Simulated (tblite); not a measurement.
## Run report: ZnPH3O, energy and gradient calculation

System: ZnPH3O, multiplicity 3, SMILES P[O][ZnH].
Method: IPEA1-xTB, U-SCC (tblite 0.8.0).

The geometry is that of the parent species in another charge or spin state. The geometry comes from this level: GFN2-xTB.

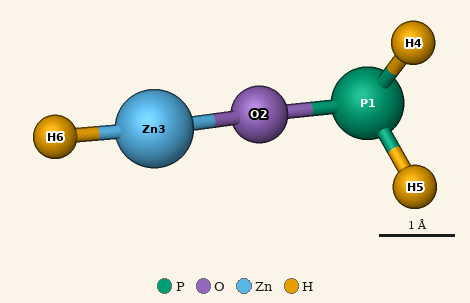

*The structure as given in the input (ball-and-stick view, seen at a tilt; atoms are numbered from 1 in the order of the input). Sticks mark near contacts.*

Bond lengths as drawn: H–P 1.41 Å, H–Zn 1.45 Å, O–P 1.61 Å and O–Zn 1.71 Å.

**Input file (calc.py)**
```python
import json
import numpy as np
from tblite.interface import Calculator

symbols = ["P", "O", "Zn", "H", "H", "H"]
numbers = np.array([15, 8, 30, 1, 1, 1])
positions = np.array([  # bohr
    [-0.893859, -0.263938, -2.838236],
    [0.719022, -0.149893, -0.260574],
    [1.982512, 0.051249, 2.700267],
    [-2.983953, -1.699355, -1.990694],
    [-2.349874, 1.960591, -2.564699],
    [3.526134, 0.101327, 4.953955],
])

calculator = Calculator("IPEA1-xTB", numbers, positions, charge=0, uhf=2)
calculator.set("accuracy", 0.1)
calculator.add("spin-polarization", 1.0)
wfn = calculator.singlepoint()

print(f"Energy: {wfn.get('energy') * 27.211386:.8f} eV")
eps = np.atleast_2d(wfn.get("orbital-energies")) * 27.211386
occ = np.atleast_2d(wfn.get("orbital-occupations"))
filled = occ.sum(axis=0) if eps.shape[0] == 1 else occ[0]
homo = np.nonzero(filled > 0.5)[0].max()
print(f"HOMO {eps[0, homo]:.4f} eV")
if homo + 1 < eps.shape[1]:
    print(f"LUMO {eps[0, homo + 1]:.4f} eV, gap {eps[0, homo + 1] - eps[0, homo]:.4f} eV")
mu = wfn.get("dipole") * 2.541746
print(f"dipole: {np.linalg.norm(mu):.4f} D, components " + " ".join(f"{c:.4f}" for c in mu))
q = wfn.get("charges")
g = wfn.get("gradient")
print("atom     charge      dE/dx        dE/dy        dE/dz   (Eh/bohr)")
for i, s in enumerate(symbols):
    print(f"{s:<2}{i + 1:<3} {q[i]:9.4f} {g[i, 0]:12.7f} {g[i, 1]:12.7f} {g[i, 2]:12.7f}")
print(f"gradient norm {np.linalg.norm(g):.6f} Eh/bohr")
out = {k: np.asarray(wfn.get(k)).tolist() for k in ("energy", "gradient", "charges", "dipole", "orbital-energies", "orbital-occupations")}
out.update(symbols=symbols, positions=(positions * 0.529177210903).tolist())
json.dump(out, open("results.json", "w"))
```

Run on 1 thread of Intel Xeon @ 2.70GHz, 189 GiB of memory available, shared host.

Command:
```bash
python calc.py
```

**What the program printed**
```
------------------------------------------------------------
  cycle        total energy    energy error   density error
------------------------------------------------------------
      1     -9.065301399981  -9.1272408E+00   4.1961651E-01
      2     -8.864991760925   2.0030964E-01   3.7723583E-01
      3     -9.132189491993  -2.6719773E-01   2.5856918E-01
      4     -9.517412432444  -3.8522294E-01   9.0779927E-02
      5     -9.535830437280  -1.8418005E-02   3.7572601E-02
      6     -9.539796939542  -3.9665023E-03   1.8746526E-02
      7     -9.540674074299  -8.7713476E-04   9.5084412E-03
      8     -9.541110021756  -4.3594746E-04   1.2682763E-03
      9     -9.541111804515  -1.7827596E-06   8.8651277E-04
     10     -9.541114613524  -2.8090086E-06   1.6267687E-04
     11     -9.541114715305  -1.0178146E-07   5.5796891E-05
     12     -9.541114729299  -1.3993850E-08   1.4394605E-05
     13     -9.541114730030  -7.3083051E-10   2.5400544E-06
     14     -9.541114730046  -1.6044055E-11   1.2445147E-06
------------------------------------------------------------

 total:                                   0.009 sec
Energy: -259.62695579 eV
HOMO -7.7644 eV
LUMO -5.5669 eV, gap 2.1975 eV
dipole: 2.0503 D, components -1.6698 0.1078 -1.1848
atom     charge      dE/dx        dE/dy        dE/dz   (Eh/bohr)
P 1      0.0970    0.0375541   -0.0168624   -0.0672590
O 2     -0.3220    0.0230347    0.0056138    0.0644871
Zn3      0.2474    0.0084613   -0.0015710    0.0005947
H 4      0.0495   -0.0218318    0.0048371    0.0193320
H 5      0.0497   -0.0213329    0.0085070    0.0186002
H 6     -0.1216   -0.0258854   -0.0005245   -0.0357549
gradient norm 0.121283 Eh/bohr
```

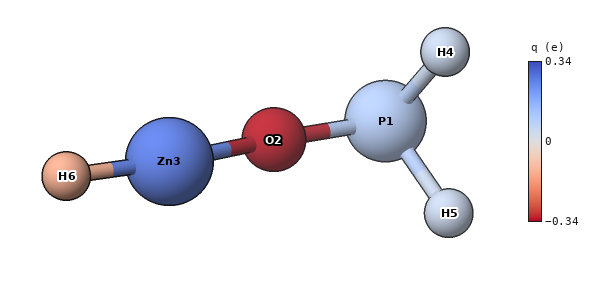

*Mulliken charges, as the colour of each atom (ball-and-stick view, seen at a tilt; atoms are numbered from 1 in the order of the input).*

By element: P +0.10, O −0.32, Zn +0.25 and H −0.12 to +0.05 e.

**Results in brief**

```json
{"quantity": "outcome", "value": "converged"}
{"quantity": "total energy", "value": "−9.541115 hartree"}
{"quantity": "basis functions", "value": "24"}
{"quantity": "largest force", "value": "4.055 eV/Å"}
{"quantity": "dipole moment", "value": "2.05 D"}
{"quantity": "peak memory", "value": "0.067 GiB"}
```

Time and hardware: the tblite run behind this (6 atoms in its input) needed 0.31 s of wall time on one thread of Intel Xeon at 2.7 GHz. The machine was shared with other jobs, which can slow a run.
